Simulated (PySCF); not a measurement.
**Run report: C4H6F4O, NMR shielding calculation**

C4H6F4O, computed with GIAO PBE0/pcSseg-1 NMR shielding, non-relativistic, gas phase (PySCF 2.14.0).

The geometry comes from this level: GFN2-xTB, NEB image 0 of 0 to 8. It belongs to a series of runs on one base structure; here: NEB image 0 of 0 to 8. Figures and captions count atoms from 1; the log counts them from 0 in places.

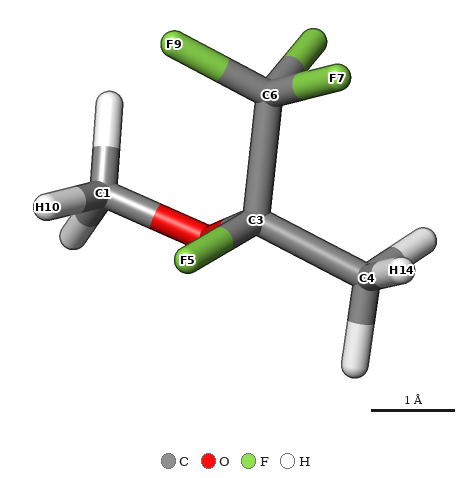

The structure as given in the input (stick view, seen at an oblique angle; atoms are numbered from 1 in the order of the input). Bond lengths as drawn: C–C 1.52 to 1.56 Å, C–F 1.34 to 1.39 Å, C–H 1.09 Å and C–O 1.36 to 1.43 Å.

**Input file**
```
{"job": {"kind": "nmr", "xc": "PBE0", "basis": "pcSseg-1", "pop": false}, "charge": 0, "multiplicity": 1}
C      1.976400     0.537300     0.038200
O      0.854000     0.053900     0.776100
C     -0.203800    -0.436500     0.071500
C     -1.276000    -0.905000     1.042400
F      0.203100    -1.512300    -0.715500
C     -0.802300     0.585900    -0.938800
F     -2.002800     0.201700    -1.384500
F     -0.967100     1.778000    -0.350900
F     -0.036500     0.780400    -2.015500
H      2.264100    -0.168700    -0.742900
H      1.770400     1.516500    -0.400300
H      2.775200     0.625500     0.770100
H     -1.663700    -0.049100     1.586800
H     -2.076800    -1.400100     0.500400
H     -0.818700    -1.599700     1.740900
```

The first line tells a small driver script what to run in PySCF; the rest is the geometry in Å.

Hardware: 1 CPU thread, shared host.

Command:
```bash
OMP_NUM_THREADS=1 python <driver script> task.json out
```

**What the program printed**
```
coarse grid: 13496 points
cycle   1  E = -629.6452388559  dE =  1.364e+00  |g| = 1.120e+00  |ddm| = 3.254e+00
cycle   2  E = -629.3803575281  dE =  2.649e-01  |g| = 1.744e+00  |ddm| = 1.509e+00
cycle   3  E = -629.8546889249  dE = -4.743e-01  |g| = 7.308e-02  |ddm| = 9.663e-01
cycle   4  E = -629.8554309359  dE = -7.420e-04  |g| = 4.347e-02  |ddm| = 7.678e-02
cycle   5  E = -629.8558467326  dE = -4.158e-04  |g| = 7.816e-03  |ddm| = 3.339e-02
cycle   6  E = -629.8558560526  dE = -9.320e-06  |g| = 3.135e-03  |ddm| = 6.316e-03
final grid: 134688 points
cycle   7  E = -629.9463246810  dE = -5.213e-05  |g| = 1.306e-02  |ddm| = 3.021e-02
cycle   8  E = -629.9462925468  dE =  3.213e-05  |g| = 1.920e-02  |ddm| = 1.831e-02
cycle   9  E = -629.9463540534  dE = -6.151e-05  |g| = 1.090e-03  |ddm| = 1.116e-02
cycle  10  E = -629.9463542918  dE = -2.383e-07  |g| = 3.313e-04  |ddm| = 1.006e-03
cycle  11  E = -629.9463543089  dE = -1.714e-08  |g| = 1.361e-04  |ddm| = 2.892e-04
cycle  12  E = -629.9463543115  dE = -2.580e-09  |g| = 2.387e-05  |ddm| = 8.153e-05
cycle  13  E = -629.9463543116  dE = -9.800e-11  |g| = 6.257e-06  |ddm| = 2.081e-05
```

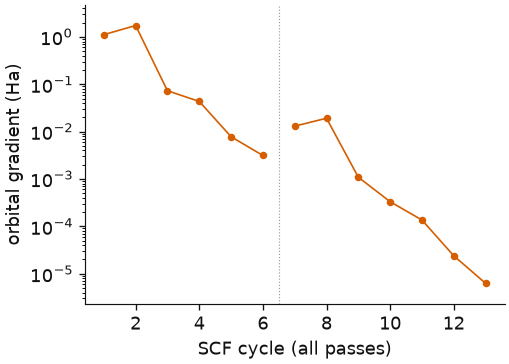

Convergence of the self-consistent field: orbital gradient against the SCF cycle. The dotted line marks the change from a coarse to the final integration grid. The first 6 cycles use a coarse grid, the final grid takes over at cycle 7, and the field converges after 13 cycles in all.

```
converged SCF energy = -629.9463543116

GIAO shielding tensors (ppm)
atom      isotropic    diamagn.    paramagn.     s11        s22        s33       span
  0 C      131.698     245.669    -113.970    100.494    112.395    182.206     81.712
  1 O      259.654     397.493    -137.840    201.324    277.052    300.585     99.261
  2 C       72.130     243.904    -171.773     49.450     75.678     91.263     41.813
  3 C      162.778     247.572     -84.795    147.067    152.607    188.659     41.593
  4 F      328.009     476.319    -148.310    245.549    363.155    375.322    129.773
  5 C       55.973     244.396    -188.423     51.883     54.462     61.574      9.691
  6 F      263.098     472.165    -209.067    186.547    256.104    346.642    160.095
  7 F      267.381     474.573    -207.191    184.140    270.102    347.901    163.761
  8 F      260.366     474.060    -213.694    181.829    270.888    328.381    146.552
  9 H       27.664      29.589      -1.924     23.903     25.596     33.493      9.590
 10 H       27.988      29.763      -1.775     23.387     27.162     33.414     10.027
 11 H       27.976      28.564      -0.588     23.452     25.754     34.721     11.269
 12 H       30.197      29.236       0.960     26.221     28.541     35.829      9.608
 13 H       29.867      28.770       1.097     25.412     28.677     35.512     10.100
 14 H       29.952      28.854       1.099     26.085     27.965     35.807      9.722
```

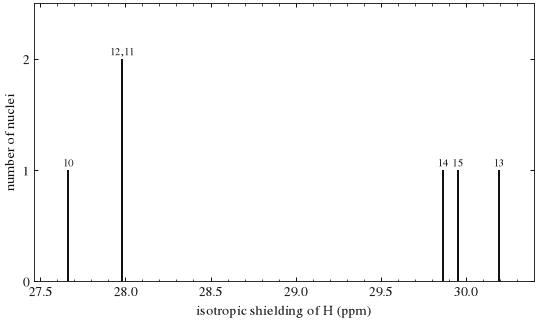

Isotropic shieldings of the hydrogen nuclei in this fixed geometry, labelled by atom number; shielding grows to the right, so chemical shift grows to the left. The least shielded is H10 (27.7 ppm), the most shielded H13 (30.2 ppm).

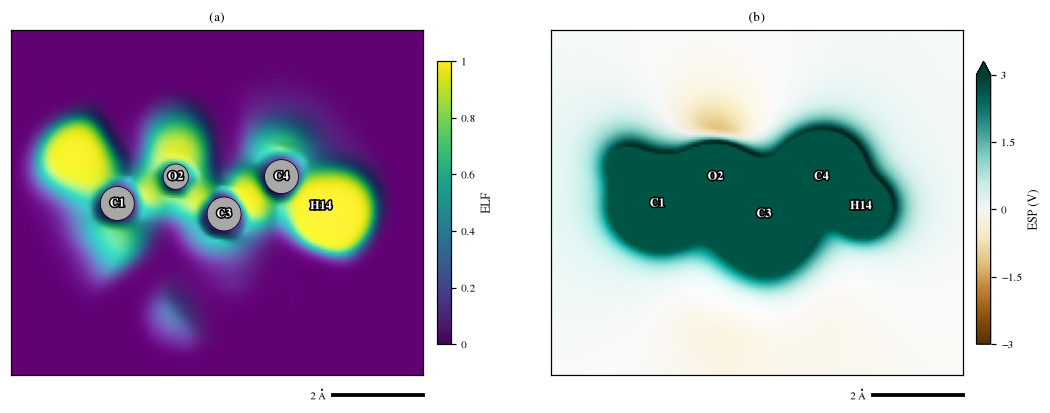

(a) ELF; (b) electrostatic potential on the plane of atoms C3, C4 and H14. Grey discs, where drawn, cover atomic cores. The section cuts through C, O and H sites. C–C (1.52 Å): the ELF peaks at about 0.95 between the atoms, as expected for localised, shared-pair bonding. C–H (1.09 Å): the ELF climbs to about 1 towards the hydrogen, as it does in any bond to H (a covalent bond by its length). C–O (1.43 Å): the ELF peaks at about 0.90 between the atoms (a polar covalent bond).

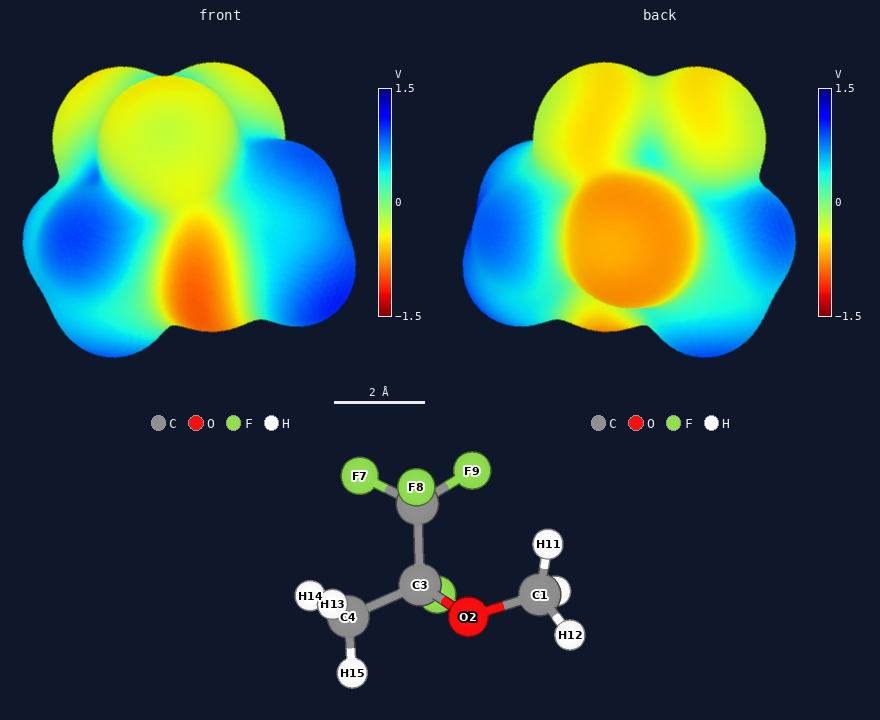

The electrostatic potential painted on the density surface at 0.002 e/bohr³, seen face on and from behind; the colour scale runs from red (negative) to blue (positive). The bare structure is drawn below in the same view.

**Results in brief**

| quantity | value |
| --- | --- |
| outcome | converged |
| total energy | −629.946354 hartree |
| HOMO | −8.79 eV |
| LUMO | 1.86 eV |
| dipole moment | 1.36 D |
| isotropic shielding, C | 56.0 to 162.8 ppm |
| isotropic shielding, O | 259.7 ppm |
| isotropic shielding, F | 260.4 to 328.0 ppm |
| isotropic shielding, H | 27.7 to 30.2 ppm |
| wall time | 87 s |
| peak memory | 0.83 GiB |

Hardware used: one thread of Intel Xeon at 2.5 GHz. The machine was shared with other jobs.
